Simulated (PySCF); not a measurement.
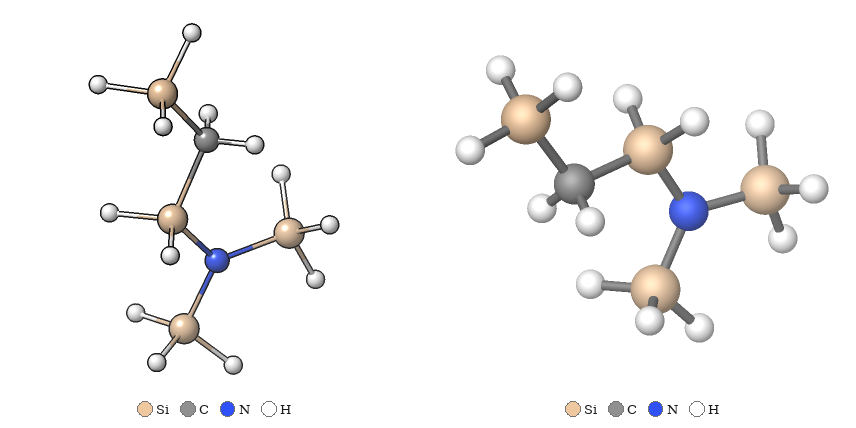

Two views of one molecule.

The computed structure is the end point of a GFN2-xTB optimisation. No frequency run is at hand to confirm it as a minimum.

Give the formula.

CH₁₃NSi₄, 19 atoms: 1 carbon, 13 hydrogen, 1 nitrogen and 4 silicon.

What is its SMILES?

[SiH3]C[SiH2]N([SiH3])[SiH3]

Describe its rings.

It has no ring.

Count the bonded pairs by element.

11 Si–H, 3 N–Si, 2 C–Si, 2 C–H.

The parts below concern this one geometry. Atoms keep their numbers from picture to picture.

### Dipole moment

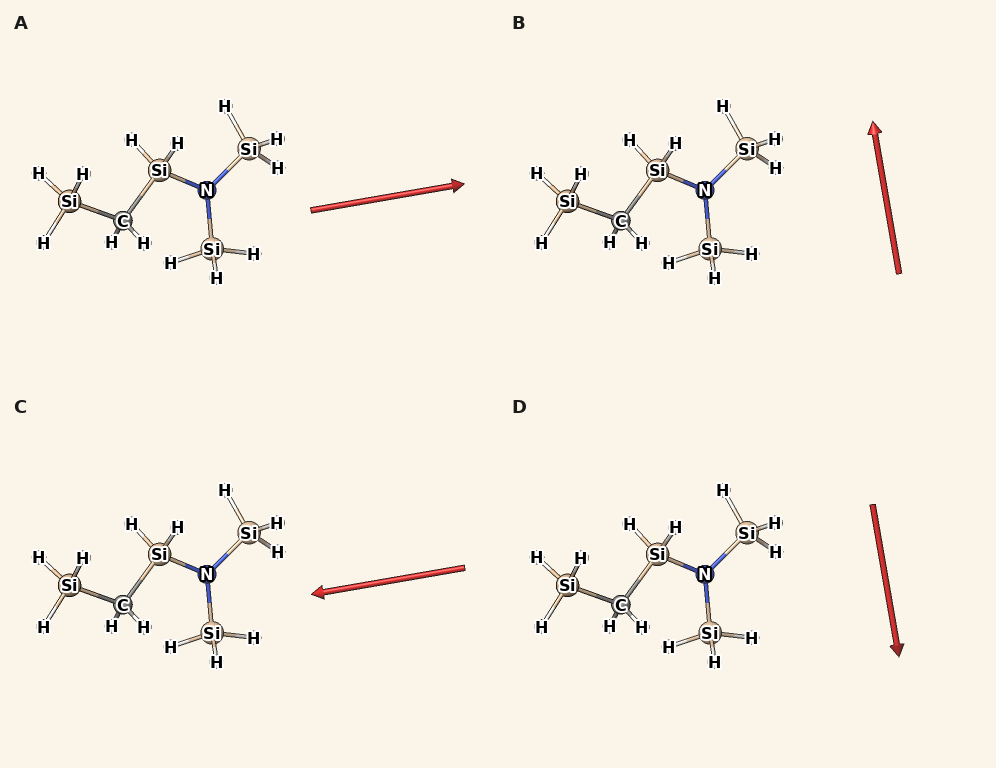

The same molecule four times, each with an arrow. No frequency run is at hand to confirm it as a minimum. Properties computed with B3LYP/pcJ-1, gas phase (PySCF 2.14.0).

Which arrow points along the dipole moment, from the negative to the positive end?

D. The dipole moment is 0.67 D.

### Spin–spin coupling

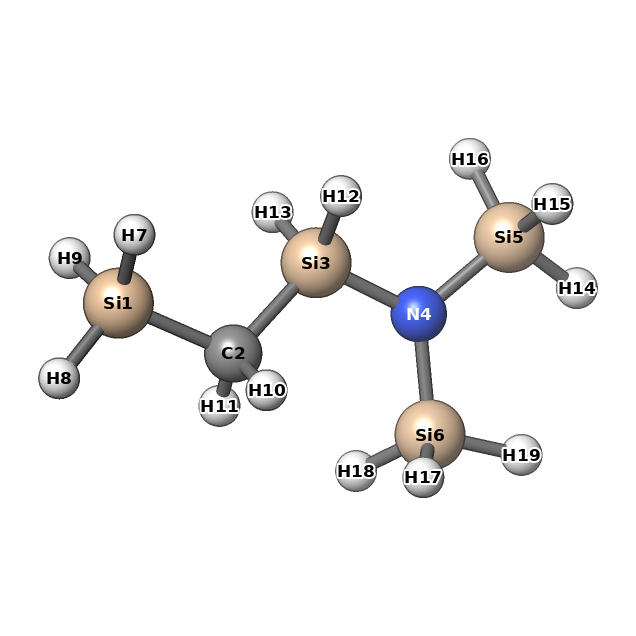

No frequency run is at hand to confirm it as a minimum. Properties computed with B3LYP/pcJ-1 indirect spin-spin coupling, non-relativistic, gas phase (PySCF 2.14.0). Isotopes: 13C, 1H, 15N, 29Si.

Give the spin–spin coupling constants of these pairs, with the number of bonds between them: Si1/H9, C2/Si3, Si3/H12, Si5/H14, Si6/H18, N4/H19, N4/H12, Si1/H12, Si5/H13, Si5/H19.

```tsv
pair	bonds apart	J (Hz)
Si1, H9	1	−209.2
C2, Si3	1	−44.3
Si3, H12	1	−218.5
Si5, H14	1	−224.8
Si6, H18	1	−222.7
N4, H19	2	−4.7
N4, H12	2	−5.3
Si1, H12	3	−0.6
Si5, H13	3	−0.7
Si5, H19	3	−6.9
```

### Quadrupole coupling

No frequency run is at hand to confirm it as a minimum. Electric field gradients from the ground-state density, B3LYP/pcJ-1 (PySCF 2.14.0), non-relativistic apart from any core potentials.

Give the largest field-gradient component, the quadrupole coupling constant and the asymmetry for 14N at N4 (Q = 20.44 mb), 2H at H7 (Q = 2.86 mb), 2H at H8 (Q = 2.86 mb).

```tsv
atom	V_zz (a.u.)	e²qQ/h (MHz)	η
N4	−0.610	−2.93	0.11
H7	0.159	0.107	0.02
H8	0.157	0.105	0.01
```

The geometry is semi-empirical. Around Si such bond lengths and angles can be off by a tenth of an ångström or more and by several degrees, and values that hang on the shape move with them.

The B3LYP/pcJ-1 indirect spin-spin coupling run behind this (19 atoms in its input) took 3.4 min (wall time) on one thread (processor not recorded).
